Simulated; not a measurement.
# Puckered GeS bilayer (AA) in a perpendicular field

What dipole does a perpendicular field induce in the puckered GeS bilayer (AA), and does the gap follow? A positive field points along +c.

Main program and level: unnamed code; plane-wave DFT, PBE-D3(BJ), built-in PAW, in the first sound run; inputs show where later runs differ.

## (1) The starting structure

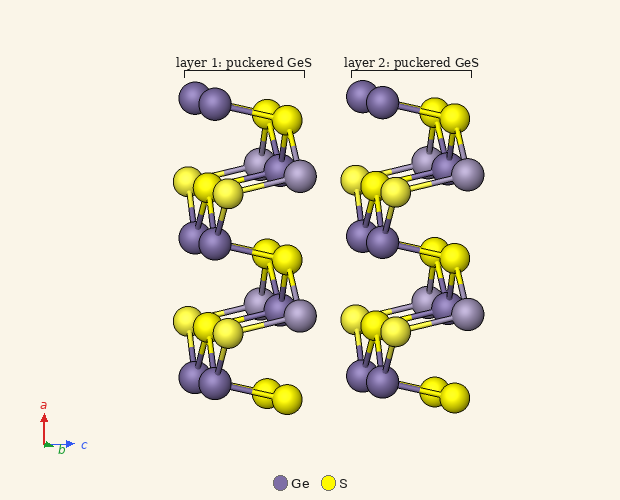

Start, viewed from the side, with the c axis across the page; germanium purple, sulfur yellow. 2×1×1 cells are drawn. Some periodic images of atoms are drawn too.

The cell holds 8 atoms: 4 Ge and 4 S. Its edges and angles: a = 4.470 Å, b = 3.670 Å, c = 46.780 Å, α = 90.0°, β = 90.0°, γ = 90.0°. Regions: layer 1: puckered GeS, 4 atoms (2 Ge and 2 S); layer 2: puckered GeS, 4 atoms (2 Ge and 2 S). Vacuum lies along c.

## (2) Relaxing the slab

The starting cell is a guess, so the in-plane lattice and the atoms are relaxed first, with the slab cut off from its images along the normal.

input.yaml reads:

```yaml
crystal:
  lattice:
    - [4.47, 0.0, 0.0]
    - [0.0, 3.67, 0.0]
    - [0.0, 0.0, 46.7799999985]
  atoms:
    - { symbol: Ge, position: [0.06, 0.0, 0.4157759727] }
    - { symbol: S, position: [0.44, 0.5, 0.4179136383] }
    - { symbol: S, position: [0.94, 0.0, 0.4657973493] }
    - { symbol: Ge, position: [0.56, 0.5, 0.467935015] }
    - { symbol: Ge, position: [0.06, 0.0, 0.532064985] }
    - { symbol: S, position: [0.44, 0.5, 0.5342026507] }
    - { symbol: S, position: [0.94, 0.0, 0.5820863617] }
    - { symbol: Ge, position: [0.56, 0.5, 0.5842240273] }
  periodic: [true, true, false]
kpoints:
  mp_grid: { grid: [8, 8, 1] }
hamiltonian:
  xc: pbe
  dispersion: d3bj
scf:
  occupations: { method: fermi_dirac, width: 0.05 }
  convergence: { dr2_threshold: 1.0e-09 }
relax:
  f_tol: 0.004
  max_steps: 90
  cell: {}
output:
  write_potential: true
  write_density: true
  volumetric_format: npy
```

Run with:

```console
> dft run input.yaml --threads 4 --pin off --max-ram 6144MiB --backend cpu --events-out ev --progress --plain --runs-dir out
```

Numbers of over 12 decimals in the logs are rounded to 6 here.

The program printed:

```text
Warning: relax.cell: scf.convergence.dr2_threshold = 1e-9 eV is looser than the 2.50238978395e-10 eV advised for a relaxation that steers and ends on the stress (1e-10 eV for each atom of the cell: 8, times the square of relax.cell.stress_2d_tol = 0.05 N/m over 17.9 Å (the atoms' height at the walk's start and 5 Å past either face), 2.796e-2 GPa, over a crystal's default 0.05). What an SCF threshold leaves in a stress goes as its square root, and in the free energy as the threshold itself, and one threshold admits the most on a small cell: [figures from the program's tests cut] Set scf.convergence.dr2_threshold to 2.50238978395e-10 eV or tighter. [rest of the remark cut]
Engine: dft, x86_64-unknown-linux-gnu
Pseudopotentials: kind: paw
Pseudopotential: Ge, paw, valence charge 14, recommended cutoff 420 eV (normal), Ge.paw
Pseudopotential: S, paw, valence charge 6, recommended cutoff 420 eV (normal), S.paw
Functional definition: PBE
  parameter kappa = 0.804
  parameter beta = 0.066725
  exchange = pbe_x(kappa = kappa, mu = beta*pi^2/3)
  correlation = pbe_c(beta = beta)
Crystal: 8 atoms, lattice volume = 767.421 Å³
Basis set: ecut = 420 eV, 15055 PW (Γ), exchange–correlation on 60×50×640 points (8 copies of the dense FFT grid, shifted against one another)
Bands: 48, of which v1, the nominal top of the filled ones, is band 40 counted from 1 (39 counted from 0)
Symmetry: 4 space group operations
Space group: Pmn21 (ITA 31), of the structure as read, at distance tolerance 9.2e-5 Å
k-points: 25 of 64 (time reversal used)
Non-local potential: Ge, projectors of the file, l = 0: 2, l = 1: 2, l = 2: 3, l = 3: 1
Non-local potential: S, projectors of the file, l = 0: 2, l = 1: 2, l = 2: 2
PAW form: soft (Blöchl's): semilocal exchange-correlation on the pseudo side does not see the compensation charge
PAW one-centre angular grid: Ge, 590 points (default); XC on 64 Gauss nodes
PAW one-centre angular grid: S, 110 points (default); XC on 64 Gauss nodes
Initial density: superposition of atomic densities (neutral atoms: chi_scale 0, normalization atom), corrected by the library's trained network
Initial wavefunctions: pseudopotential atomic-orbital guess
Functional: x = pbe(κ = 0.804, μ = 0.219515), c = pbe(β = 0.066725)
SCF iter   1: F=—  HF=-20792.069563 eV  |F-HF|=—  |Δ(HF+E_count)|=         —  Δρ=1.10e-3  dr2=2.46e-2  ethr=1.77e-3  ⟨swp⟩=9.0  Hψ=5511  notcnv=0
preconditioner: auto → Resta (q_TF=auto, 1.872 Å⁻¹)  ε∞=2.0  [insulator: Δε(μ)=1.176 eV  Ē_g=8.645 eV  σ=0.050 eV  W_gap=1.00  n_scr=86 (ndim 8)  ℏωp=8.5 eV  f_vac=0.746  D(μ)=0.00/eV (n_scr^D=0)  ε∞_Penn≈2.0  vacuum switching on, ρ_ref=5.4e-3 e/Å³]
SCF iter   2: F=—  HF=-20792.066627 eV  |F-HF|=—  |Δ(HF+E_count)|=   2.94e-3  Δρ=6.95e-4  dr2=2.09e-2  ethr=3.08e-5  ⟨swp⟩=4.0  Hψ=3410  notcnv=0  defer=50
SCF iter   3: F=—  HF=-20792.064494 eV  |F-HF|=—  |Δ(HF+E_count)|=   2.13e-3  Δρ=3.97e-4  dr2=2.02e-3  ethr=2.61e-5  ⟨swp⟩=2.1  Hψ=1505  notcnv=0  defer=50
SCF iter   4: F=—  HF=-20792.064910 eV  |F-HF|=—  |Δ(HF+E_count)|=   4.17e-4  Δρ=1.39e-4  dr2=1.88e-4  ethr=2.53e-6  ⟨swp⟩=3.6  Hψ=2188  notcnv=0  defer=50
SCF iter   5: F=—  HF=-20792.064980 eV  |F-HF|=—  |Δ(HF+E_count)|=   6.94e-5  Δρ=4.12e-5  dr2=1.74e-5  ethr=2.34e-7  ⟨swp⟩=3.4  Hψ=2615  notcnv=0  defer=50
SCF iter   6: F=—  HF=-20792.065121 eV  |F-HF|=—  |Δ(HF+E_count)|=   1.42e-4  Δρ=1.24e-5  dr2=1.23e-6  ethr=2.18e-8  ⟨swp⟩=2.1  Hψ=1676  notcnv=0  defer=50
SCF iter   7: F=—  HF=-20792.065027 eV  |F-HF|=—  |Δ(HF+E_count)|=   9.47e-5  Δρ=4.30e-6  dr2=1.29e-7  ethr=1.54e-9  ⟨swp⟩=3.0  Hψ=2517  notcnv=0  defer=50
SCF iter   8: F=—  HF=-20792.065027 eV  |F-HF|=—  |Δ(HF+E_count)|=   2.24e-7  Δρ=1.11e-6  dr2=1.24e-8  ethr=1.61e-10  ⟨swp⟩=2.9  Hψ=2383  notcnv=0  defer=50
SCF iter   9: F=-20792.065027 eV  HF=-20792.065027 eV  |F-HF|=7.35e-9  |Δ(HF+E_count)|=   1.81e-8  Δρ=3.06e-7  dr2=9.14e-10  ethr=1.25e-12  ⟨swp⟩=8.5  Hψ=9270  notcnv=0
SCF 1 converged in 9 iterations: F = -20792.065027 eV  dr2 = 9.14e-10
  greatest PAW one-centre occupation: 0.998 electrons in one spin orbital (limit 2), on the Ge atom at site 3 (counted from 0), in its partial waves of l = 2
relax step   1: F+E_penalty+E_count = -20792.06502678 eV  Δ(F+E_penalty+E_count) = +0.000e0 eV  max|allowed force component| = 2.300e-1 eV/Å  Δτ_max = 0.0000 Å  P = -1.975 N/m  Ω = 767.421 Å³  fix = [c, alpha, beta]  reactions: c +0.000 N/m  (9 SCF iters, accepted)
Crystal: 8 atoms, lattice volume = 751.338 Å³
Basis set: ecut = 420 eV, 14739 PW (Γ), exchange–correlation on 60×50×640 points (8 copies of the dense FFT grid, shifted against one another)
Initial density: handed on by an earlier stage of this run
Initial wavefunctions: those handed on with the density
iter 1 solved again at ethr=1.75e-4 eV; its pass at ethr=3.10e-3 eV (dr2=1.40e-1 eV) is discarded
SCF iter   1: F=—  HF=-20792.166108 eV  |F-HF|=—  |Δ(HF+E_count)|=         —  Δρ=5.22e-3  dr2=1.42e-1  ethr=1.75e-4  ⟨swp⟩=2.5  Hψ=7433  notcnv=0
preconditioner: auto → Resta (q_TF=auto, 1.878 Å⁻¹)  ε∞=2.0  [insulator: Δε(μ)=1.343 eV  Ē_g=8.676 eV  σ=0.050 eV  W_gap=1.00  n_scr=86 (ndim 8)  ℏωp=8.6 eV  f_vac=0.737  D(μ)=0.00/eV (n_scr^D=0)  ε∞_Penn≈2.0  vacuum switching on, ρ_ref=5.5e-3 e/Å³]
SCF iter   2: F=—  HF=-20792.153753 eV  |F-HF|=—  |Δ(HF+E_count)|=   1.24e-2  Δρ=2.67e-3  dr2=3.70e-2  ethr=1.75e-4  ⟨swp⟩=2.8  Hψ=1791  notcnv=0  defer=2
SCF iter   3: F=—  HF=-20792.163118 eV  |F-HF|=—  |Δ(HF+E_count)|=   9.36e-3  Δρ=1.30e-3  dr2=7.53e-2  ethr=4.62e-5  ⟨swp⟩=4.1  Hψ=2409  notcnv=0
SCF iter   4: F=—  HF=-20792.155012 eV  |F-HF|=—  |Δ(HF+E_count)|=   8.11e-3  Δρ=3.05e-4  dr2=1.82e-3  ethr=4.62e-5  ⟨swp⟩=3.0  Hψ=1718  notcnv=0  defer=8
SCF iter   5: F=—  HF=-20792.154903 eV  |F-HF|=—  |Δ(HF+E_count)|=   1.09e-4  Δρ=1.06e-4  dr2=7.35e-5  ethr=2.28e-6  ⟨swp⟩=2.8  Hψ=1870  notcnv=0  defer=8
SCF iter   6: F=—  HF=-20792.154937 eV  |F-HF|=—  |Δ(HF+E_count)|=   3.38e-5  Δρ=3.15e-5  dr2=8.47e-6  ethr=9.18e-8  ⟨swp⟩=3.4  Hψ=2614  notcnv=0  defer=8
SCF iter   7: F=—  HF=-20792.154941 eV  |F-HF|=—  |Δ(HF+E_count)|=   4.08e-6  Δρ=7.68e-6  dr2=5.34e-7  ethr=1.06e-8  ⟨swp⟩=3.6  Hψ=2611  notcnv=0  defer=8
SCF iter   8: F=—  HF=-20792.154845 eV  |F-HF|=—  |Δ(HF+E_count)|=   9.54e-5  Δρ=2.41e-6  dr2=4.84e-8  ethr=6.68e-10  ⟨swp⟩=3.0  Hψ=2502  notcnv=0  defer=8
SCF iter   9: F=—  HF=-20792.154846 eV  |F-HF|=—  |Δ(HF+E_count)|=   1.07e-7  Δρ=8.91e-7  dr2=9.35e-9  ethr=6.05e-11  ⟨swp⟩=2.8  Hψ=2285  notcnv=0  defer=8
[...]
relax step   7: F+E_penalty+E_count = -20792.18480884 eV  Δ(F+E_penalty+E_count) = -1.087e-3 eV  max|allowed force component| = 7.046e-3 eV/Å  Δτ_max = 0.0107 Å  P = +0.022 N/m  Ω = 736.316 Å³  energy of the carried Pulay correction = +8.125e-4 eV  fix = [c, alpha, beta]  reactions: c +0.000 N/m  (7 SCF iters, accepted)
relax step   8: F+E_penalty+E_count = -20792.18502656 eV  Δ(F+E_penalty+E_count) = -2.177e-4 eV  max|allowed force component| = 5.461e-3 eV/Å  Δτ_max = 0.0040 Å  P = +0.044 N/m  Ω = 735.775 Å³  energy of the carried Pulay correction = +8.269e-4 eV  fix = [c, alpha, beta]  reactions: c +0.000 N/m  (7 SCF iters, accepted)
relax step   9: F+E_penalty+E_count = -20792.18500489 eV  Δ(F+E_penalty+E_count) = +2.167e-5 eV  max|allowed force component| = 7.458e-3 eV/Å  Δτ_max = 0.0028 Å  P = -0.042 N/m  Ω = 735.965 Å³  energy of the carried Pulay correction = +8.218e-4 eV  fix = [c, alpha, beta]  (7 SCF iters, rejected (line search))
relax step  10: F+E_penalty+E_count = -20792.18503550 eV  Δ(F+E_penalty+E_count) = -8.940e-6 eV  max|allowed force component| = 4.357e-4 eV/Å  Δτ_max = 0.0011 Å  P = -0.006 N/m  Ω = 735.974 Å³  energy of the carried Pulay correction = +8.216e-4 eV  fix = [c, alpha, beta]  reactions: c +0.000 N/m  (7 SCF iters, accepted)
Initial wavefunctions: pseudopotential atomic-orbital guess (no wavefunctions were taken with the density)
iter 1 solved again at ethr=2.11e-7 eV; its pass at ethr=3.10e-3 eV (dr2=1.68e-4 eV) is discarded
SCF iter   1: F=—  HF=-20792.177435 eV  |F-HF|=—  |Δ(HF+E_count)|=         —  Δρ=1.21e-4  dr2=2.61e-6  ethr=2.11e-7  ⟨swp⟩=5.5  Hψ=10259  notcnv=0
SCF iter   2: F=—  HF=-20792.181695 eV  |F-HF|=—  |Δ(HF+E_count)|=   4.26e-3  Δρ=6.08e-5  dr2=9.08e-7  ethr=3.26e-9  ⟨swp⟩=3.4  Hψ=2738  notcnv=0
SCF iter   3: F=—  HF=-20792.183952 eV  |F-HF|=—  |Δ(HF+E_count)|=   2.26e-3  Δρ=1.32e-5  dr2=1.27e-6  ethr=1.13e-9  ⟨swp⟩=3.3  Hψ=2124  notcnv=0
SCF iter   4: F=—  HF=-20792.184112 eV  |F-HF|=—  |Δ(HF+E_count)|=   1.61e-4  Δρ=6.09e-6  dr2=1.46e-7  ethr=1.13e-9  ⟨swp⟩=2.5  Hψ=1528  notcnv=0
SCF iter   5: F=—  HF=-20792.184191 eV  |F-HF|=—  |Δ(HF+E_count)|=   7.89e-5  Δρ=8.95e-7  dr2=1.68e-9  ethr=1.82e-10  ⟨swp⟩=2.8  Hψ=1673  notcnv=0
SCF iter   6: F=-20792.184196 eV  HF=-20792.184196 eV  |F-HF|=1.35e-7  |Δ(HF+E_count)|=   4.76e-6  Δρ=2.25e-7  dr2=2.63e-10  ethr=1.25e-12  ⟨swp⟩=16.6  Hψ=9488  notcnv=0
WARN: dispersion: an atom stands within reach of a switch of its C6 between two reference coordination numbers of its element: through that C6 alone, e_disp changes by 0.025 eV or more while the distances to its neighbours run over a stretch of 0.05 Å that contains this geometry (sites counted from 0 in the run's list of atoms or, in a supercell that it derives, in that cell's: here a list of 8) — site 3 (Ge): coordination number 3.249 (about 3.05 to 3.45 with every neighbour 0.05 Å farther or nearer), switch near 3.408 between the references 2.919 (weight 0.78) and 3.897 (weight 0.22), e_disp changing by some 0.03 eV; [rest of the remark cut]
SCF 11 converged in 6 iterations: F = -20792.184196 eV  dr2 = 2.63e-10
relax step  11: F+E_penalty+E_count = -20792.18419614 eV  Δ(F+E_penalty+E_count) = +8.394e-4 eV  max|allowed force component| = 5.121e-4 eV/Å  Δτ_max = 0.0000 Å  P = -0.005 N/m  Ω = 735.974 Å³  fix = [c, alpha, beta]  reactions: c +0.000 N/m  stress off target by 6.00e-3 N/m on what of the cell is left free  SCF on the basis re-selected at this cell (its energy is not comparable with the rows above)  (6 SCF iters)
basis re-selected at this cell: Δ(F+E_penalty+E_count) = +8.394e-4 eV, ΔP = +0.001 N/m vs the last step (what re-selecting the basis moved, of the pressure what is left beyond the Pulay correction that the steps carried, after the strain that the cell walked since its last selection, with what the two solves' SCF thresholds leave and, on support functions, any second-order correction that the steps lacked; it is no m [...]
WARN: The input density's exchange-correlation potential varies sharply where the density is thin. Do not read a vacuum level from v_tot or v_xc, or from such a field of the output density. On a cell that repeats whose density bears no net charge and no dipole along the vacuum's axis use v_es (v_loc + v_h of the components); under efield.dipole_correction with no amplitude use v_es + v_field, which holds any external [...]
dispersion: the relaxed geometry stands within reach of a switch of an atom's C6, across which e_disp changes (each atom's share, over what another start of this relaxation can change, by strains that relax.cell.fix and crystal.periodic leave, which move a neighbour at the mean distance by 0.05 Å at the most, and each atom moved with its periodic images by 0.025 Å at the most, and none along a coordinate that relax.c [...]
SCF converged after 6 iterations
Free energy (F): -20792.184196 eV
Harris-Foulkes:  -20792.184196 eV  (|F-HF|=1.35e-7)
Internal energy: -20792.184196 eV  (E = F + TS)
E sigma→0 (E₀):  -20792.184196 eV
Entropy (-TS):   -0.000000 eV (-0.000 meV/atom)
Fermi energy:    -4.141883 eV
--- Per-component energies (eV) ---
  E_band       = -1582.086035
  E_kinetic    = 861.664398
  E_local      = -308017.280197  (includes V_loc(G=0)·N_el)
  E_nonlocal   = 1770.288099
  E_hartree    = 152819.696863
  E_xc         = -688.032977
  E_vxc        = -603.396582  (∫ρ·V_xc dr)
  E_paw        = -10459.654091  (= ΣΔE_a)
  E_vpaw       = -1232.761832  (= ΣTr[D̂ρ^β])
  E_aug_tail   = 0.001196  (compensation charges beyond the density's cutoff)
  E_ewald      = 142923.247976
  E_disp       = -2.115463  (pairwise vdW)
  E_smearing   = -0.000000  (= −TS)
  E_closure    = 0.000000  (closes the sum)
  Σ components = -20792.184196   (vs F -20792.184196, Δ=0.00e0)
--- Forces (eV/Å), atoms counted from 1 ---
  atom   1  Ge     0.00016722     0.00000000     0.00008055
  atom   2  S     -0.00005007     0.00000000     0.00020936
  atom   3  S      0.00009797     0.00000000    -0.00018862
  atom   4  Ge    -0.00021776    -0.00000000     0.00051215
  atom   5  Ge    -0.00021776    -0.00000000    -0.00051215
  atom   6  S      0.00009797     0.00000000     0.00018862
  atom   7  S     -0.00005007     0.00000000    -0.00020936
  atom   8  Ge     0.00016722     0.00000000    -0.00008055
  max |Σ_I F_I| component: 5.28e-6 eV/Å
--- 2D stress c σ (N/m, compression-positive) ---
       -0.005997       0.000000       0.000000
        0.000000      -0.003311       0.000000
        0.000000       0.000000       0.000000
  P = ½ c Tr σ = -0.0047 N/m
--- Band table (eV; the first three rows and the last of 25) ---
  k-point 0: bands = [... 36 lower, -6.6112, -6.6051, -5.5086, -4.8557, -3.4540, -2.3419, -2.0674, -1.9318, ... 4 higher]
  k-point 1: bands = [... 36 lower, -6.3648, -6.2943, -5.5853, -4.8961, -3.3798, -2.2367, -1.6296, -1.4926, ... 4 higher]
  k-point 2: bands = [... 36 lower, -5.9969, -5.9741, -5.7539, -5.1166, -3.0981, -2.7317, -2.5474, -1.9522, ... 4 higher]
  k-point 24: bands = [... 36 lower, -6.8461, -6.8461, -6.0085, -6.0085, -1.5468, -1.5468, -1.4000, -1.4000, ... 4 higher]
  the weakly bound empty levels are not read free of the cell's end (no_gap_told)
--- Relaxed structure (10 steps of the walk, 9 accepted, 1 SCFs on fresh bases) ---
  F+E_penalty+E_count = -20792.18419614 eV   max|allowed force component| = 5.121e-4 eV/Å   (the final SCF, on the basis selected at the relaxed cell)
  cell:  # Å, volume = 735.9745 Å³
    - [4.245099, 0.0, 0.0]
    - [0.0, 3.706080, 0.0]
    - [0.0, 0.0, 46.7799999985]
  atoms:
    - { symbol: Ge, position: [0.057239, 0, 0.411817] }
    - { symbol: S, position: [0.443895, 0.5, 0.415069] }
    - { symbol: S, position: [0.945464, 0, 0.462761] }
    - { symbol: Ge, position: [0.553402, 0.5, 0.466164] }
    - { symbol: Ge, position: [0.053402, 0, 0.533836] }
    - { symbol: S, position: [0.445464, 0.5, 0.537239] }
    - { symbol: S, position: [0.943895, 0, 0.584931] }
    - { symbol: Ge, position: [0.557239, 0.5, 0.588183] }
```

The job ended after 2.8 min (4 threads of Intel Xeon Platinum 8488C (Sapphire Rapids), shared host; peak memory 1.5 GiB).

The steps of the relaxation:

```csv
step,energy less that of the first step (eV),largest force component (eV/Å),volume (Å³)
1,0.0000,0.2300,767.42
2,-0.0898,0.1454,751.34
3,-0.0955,0.0936,723.78
4,-0.1158,0.0439,739.36
5,-0.1171,0.0205,738.08
6,-0.1187,0.0382,736.17
7,-0.1198,0.0070,736.32
8,-0.1200,0.0055,735.77
9,-0.1200,0.0075,735.97
10,-0.1200,0.0004,735.97
11*,-0.1192,0.0005,735.97
```

Relaxation steps marked * repeat the geometry before them on a plane-wave basis chosen anew for their cell, so energy and pressure can jump there. Relaxation step 9 was tried and not accepted.

The run keeps the 4 symmetry operations that it works with, so distortions that break them were not tested.

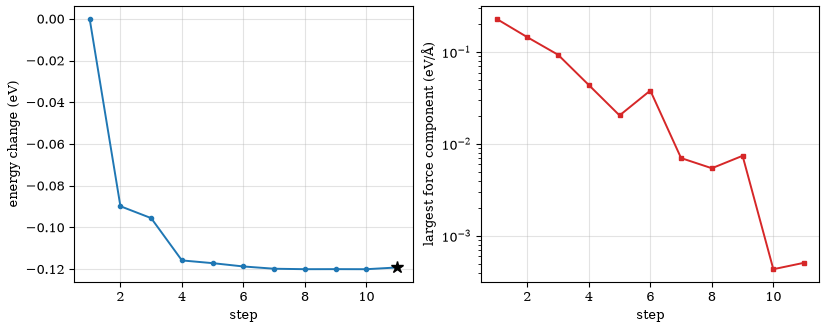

Energy and largest force along the relaxation. Stars mark steps on a basis chosen anew.

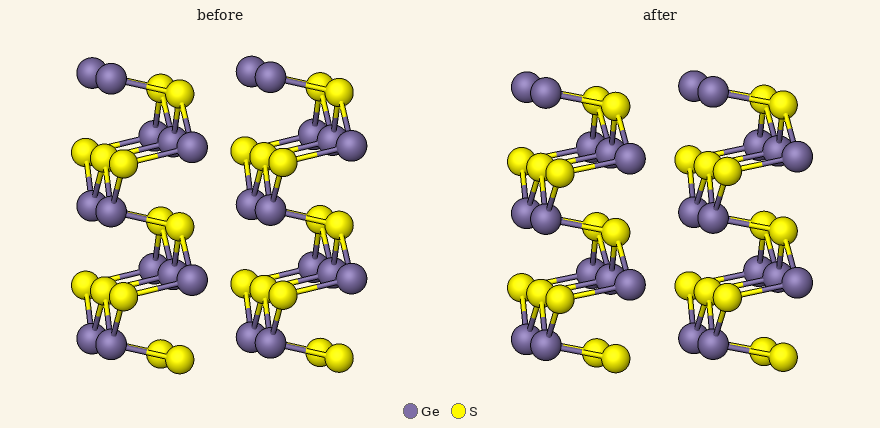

The structure before and after the relaxation, drawn at the same scale.

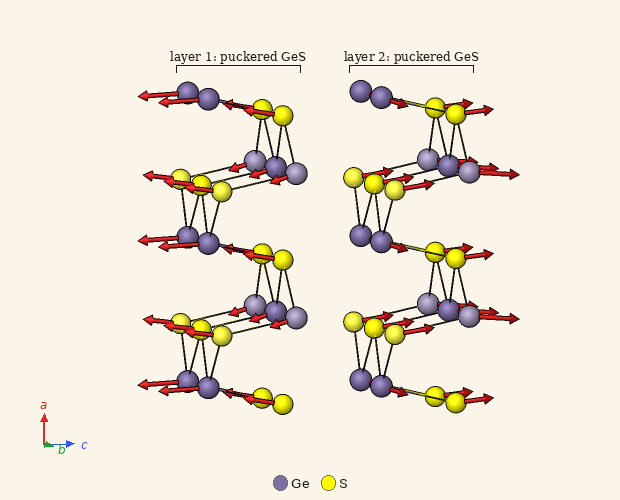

Displacements in the relaxation, exaggerated, measured against the changing cell; the longest in the cell stands for 0.19 Å. 2×1×1 cells are drawn. Some periodic images of atoms are drawn too.

```csv
cell as run,before,after,change
a (Å),4.470,4.245,-5.0 %
b (Å),3.670,3.706,+1.0 %
```

The atoms that moved most (Å, along periodic axes as changes of fractional coordinates times the final cell, across vacuum about the mean position):

```csv
atom,dx,dy,dz,length
Ge8,-0.012,0.000,0.185,0.186
Ge1,-0.012,0.000,-0.185,0.186
S3,0.023,0.000,-0.142,0.144
S6,0.023,0.000,0.142,0.144
S7,0.017,0.000,0.133,0.134
S2,0.017,0.000,-0.133,0.134
Ge4,-0.028,0.000,-0.083,0.087
Ge5,-0.028,0.000,0.083,0.087
```

The lattice constant a goes from 4.470 to 4.245 Å.

(Continued in part 2 of 3.)

[Logs are printed without paths, hosts, clocks, repeated set-up lines and the standing remarks that a program may print on its own settings, such as how far it seeks lower states.]

[Hosts, paths, dates, database ids (printed as entryN), source tags and the programs' standing remarks are cut or masked in the printed files.]

[Maps of the electrostatic potential energy from the program leave out the sawtooth potential of an applied field or a dipole correction, so their vacuum need not be flat; planar profiles and work functions include it.]
